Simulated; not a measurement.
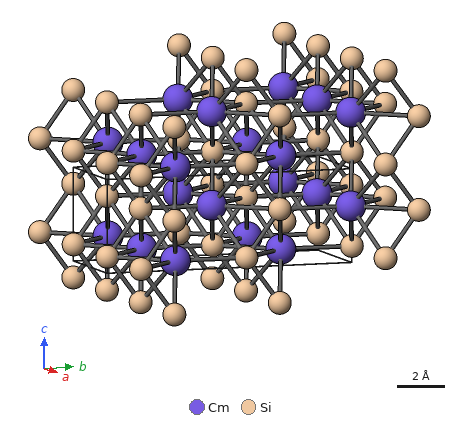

This is the input geometry for a relaxation of a crystal of CmSi (built on the CrB type) (coarse preliminary run). Style: ball-and-stick. Shown: the conventional cell (2 times the calculation's cell), repeated 2 × 1 × 2 with one cell outlined, slightly off an axis. Lengths and directions refer to the drawn axes.

Case: volume 24.210 Å^3/atom.

Method: DFT PBE+U, scalar-relativistic, plane waves, PAW.

The input:
```yaml
crystal:
  lattice:
    - [2.1813022421, -5.514121082, 0.0]
    - [2.1813022421, 5.514121082, 0.0]
    - [0.0, 0.0, 4.0255427772]
  atoms:
    - { symbol: Cm, position: [0.8585111495, 0.1414888505, 0.25], spin: 7.78 }
    - { symbol: Cm, position: [0.1414888505, 0.8585111495, 0.75], spin: 7.78 }
    - { symbol: Si, position: [0.5681530674, 0.4318469326, 0.25] }
    - { symbol: Si, position: [0.4318469326, 0.5681530674, 0.75] }
basis:
  ecutwfc: 420
  ecutrho_ratio: 4
kpoints:
  mp_grid: { grid: [6, 6, 4] }
hamiltonian:
  xc: pbe
  hubbard:
    sites:
      - { species: Cm, l: f, u_eff: 4.0, starting_ns: start.occupation_matrices }
    ns_hold: { iters: 6 }
scf:
  occupations: { method: gaussian, width: 0.05 }
  lower_state_search: "off"
output:
  forces: true
  stress: true
  eigenvalues: true
  populations: true
magnetization:
  spin_polarized: true
relax:
  f_tol: 0.04
  max_steps: 40
  cell: { stress_tol: 0.4, fix: [volume] }
```

### Where does the relaxation end?

Over 2 accepted moves (3 points after the start) the energy falls by 5.6 meV per cell of the calculation. Largest force component: 0.13 eV/Å at the start, 0.0042 eV/Å at the end. The pressure goes from −3.63 to −3.83 GPa. The SCF was repeated once at an unchanged geometry on a basis and grid sized afresh for the cell, which shifted the energy by less than 0.05 meV per cell of the calculation at most. The largest moves relative to the cell, 0.015 Å, are those of Cm1 and Cm2. Cm2 goes along −b. Largest moves by element: Cm 0.015 Å, Si 0.011 Å. The drawn cell changes at constant volume: a 4.363 → 4.377 Å (+0.3 %), b 11.028 → 11.074 Å (+0.4 %), c 4.026 → 3.996 Å (−0.7 %). Near-neighbour distances that change, for instance: Cm1–Si3 3.179 → 3.209 Å, Cm1–Si3 (another image) 3.202 → 3.190 Å, Si3–Si4 2.512 → 2.517 Å. The space group stays Cmcm (No. 63). The run may lie on a higher electronic state than the lowest, so the end point isn't shown to be the ground-state structure.

History of the run:

```csv
step,"E − E(0), meV/atom","largest force component, eV/Å","pressure, GPa",note
0,0.00,0.1320,-3.63,
1,-0.81,0.1253,-3.97,
2,-1.40,0.0042,-3.83,
3,-1.40,0.0042,-3.83,"same geometry, new basis"
```

The structure at the end:

```
CELL_PARAMETERS angstrom
2.18826 -5.53705 0.00000
2.18826 5.53705 0.00000
0.00000 0.00000 3.99613
ATOMIC_POSITIONS crystal
Cm 0.85717 0.14283 0.25000
Cm 0.14283 0.85717 0.75000
Si 0.56915 0.43085 0.25000
Si 0.43085 0.56915 0.75000
```

Limits of the set-up: the k-point mesh is coarse for a cell with partly filled bands.

Run time: the PBE+U fixed-volume relaxation behind this (4 atoms in its input) needed 44 s of wall time on 4 threads (processor not recorded). The program was a development build.
